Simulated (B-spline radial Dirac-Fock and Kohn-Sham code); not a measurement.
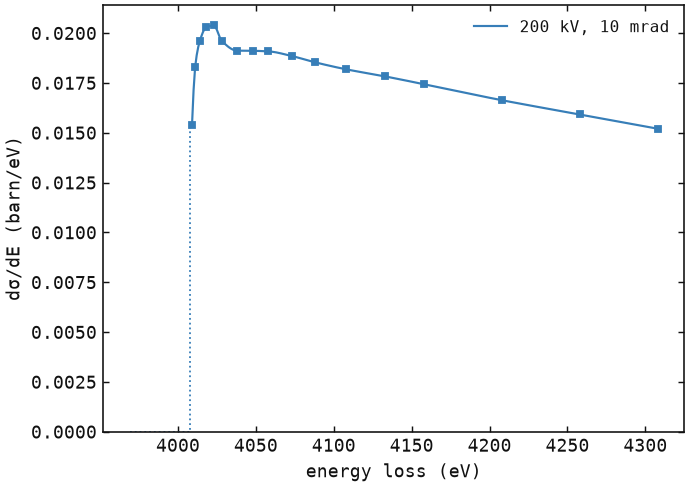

Figure. Energy-differential cross section of an inner-shell edge in electron energy loss, for the beam voltage and collection angle in the key. The figure is for neutral At, M2 (3p1/2) edge at 4008.0 eV. Method: the first Born approximation on oscillator strengths in a Dirac–Hartree–Slater potential with a Latter tail, continuum alone (no white lines or fine structure) (computed with a radial B-spline solver).

The spectrum shows a delayed maximum about 15 eV above the edge: 0.015 b/eV just above threshold, 0.020 b/eV at most and 0.015 b/eV 300 eV higher, for 200 kV, 10 mrad. Integrated over the first 100 eV that is 1.89 b.
